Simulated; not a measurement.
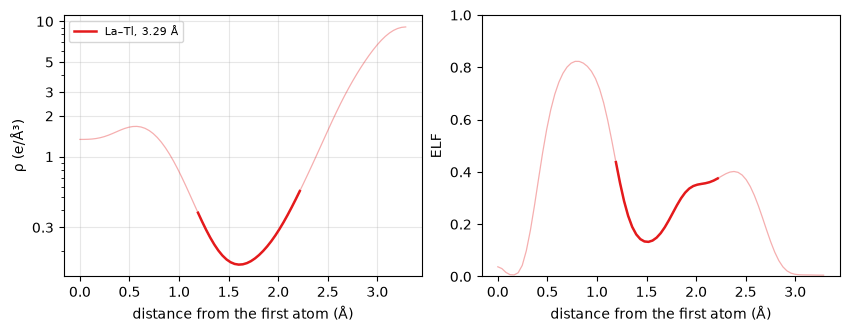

Figure. LaTl. Valence charge density (pseudo) and electron localisation function along straight lines between neighbouring atoms. Thin, pale parts lie inside the atomic spheres.

Space group P4mm; a generated structure, not necessarily the stable one; built by placing these elements on a known structure type; changed on purpose from its base cell (mode 4 frozen in at -0.208 Å, equal normal strain along x, y and z +0.0250); not relaxed (largest force 0.6 eV/Å); computed pressure about −2 GPa in this cell.

Level of theory: DFT PBEsol, scalar-relativistic, plane waves, PAW.

The density is the valence pseudo-density of a PAW calculation; it isn't the true density close to the nuclei.

### What can be read from the curves?

La–Tl (3.29 Å): ρ is about 0.16 e/Å³ halfway; the ELF is about 0.15 at the midpoint (no shared electron pair shows on this line).

The PBEsol single point behind this (2 atoms in its input) took 15 s on 2 threads of Arm Neoverse V1, with a peak memory of 0.52 GiB. The host was shared, so the time is rough. The program was a development build.
